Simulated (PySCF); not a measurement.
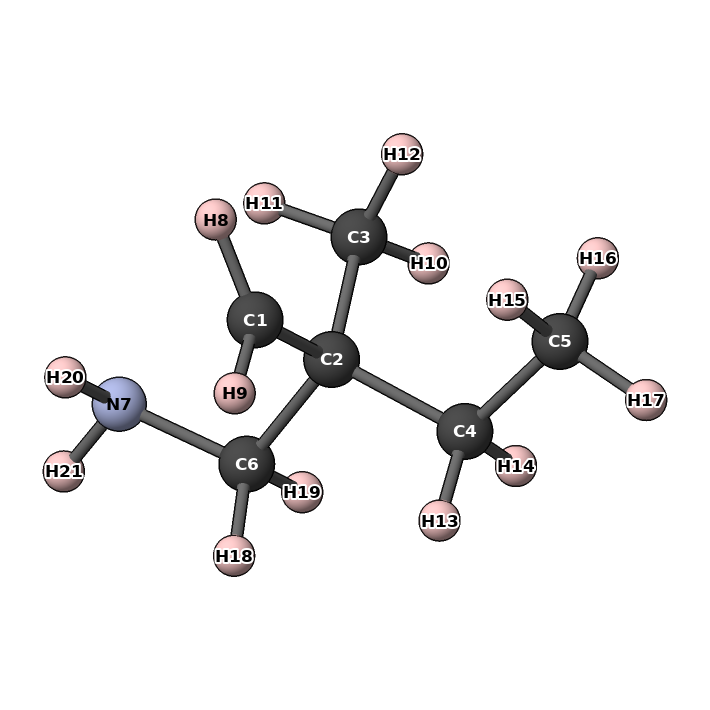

The questions are on Mulliken spin populations. State: neutral, doublet. The geometry was computed by an optimisation with GFN2-xTB. No frequency run is at hand to confirm it as a minimum. Properties computed with UKS B3LYP, pcH-1 on C H N, non-relativistic (PySCF 2.14.0).

List the Mulliken spin populations.

```tsv
atom	value (e)
C1	1.07
C2	−0.08
C3	0.00
C4	0.03
C5	0.01
C6	0.04
N7	0.01
H8	−0.05
H9	−0.05
H10	0.00
H11	0.00
H12	0.00
H13	0.00
H14	0.00
H15	0.00
H16	0.00
H17	0.00
H18	0.00
H19	0.00
H20	0.00
H21	0.00
```

Mulliken values depend strongly on the basis set.

Cost: the PySCF run behind this (21 atoms in its input) took 83 s on one thread of Intel Xeon at 2.6 GHz, with a peak memory of 1 GiB. The host was shared with other jobs, which can slow a run.
